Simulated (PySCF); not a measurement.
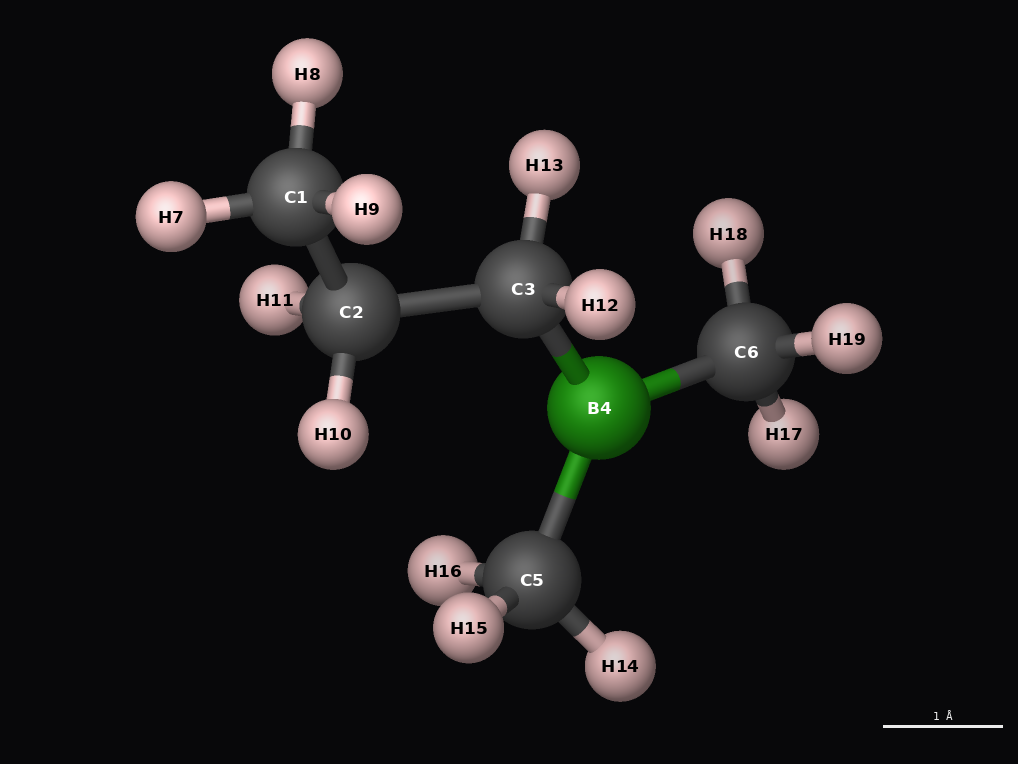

Numbered structure. Computed geometry: PBE0-D3(BJ)/def2-SVP optimisation. No frequency run is at hand to confirm it as a minimum.

### What is the geometry at C6?

C6 has 4 neighbours (B4 at 1.58, H17 at 1.10, H18 at 1.10, H19 at 1.11 Å); the arrangement is tetrahedral.

### How are the neighbours of atom 2 arranged?

C2 has 4 neighbours (C1 at 1.52, C3 at 1.53, H10 at 1.10, H11 at 1.10 Å); the arrangement is tetrahedral.

### What is the geometry at C5?

C5 has 4 neighbours (B4 at 1.57, H14 at 1.10, H15 at 1.10, H16 at 1.11 Å); the arrangement is tetrahedral.

### How are the neighbours of atom 3 arranged?

C3 has 4 neighbours (C2 at 1.53, B4 at 1.58, H12 at 1.11, H13 at 1.11 Å); the arrangement is tetrahedral.

### What is the dihedral angle C2–C3–B4–C6?

156° in size, that is anti.

Time and hardware: the PBE0-D3(BJ)/def2-SVP geometry optimisation behind this (19 atoms in its input) took 1.8 min of wall time on one thread (processor not recorded).
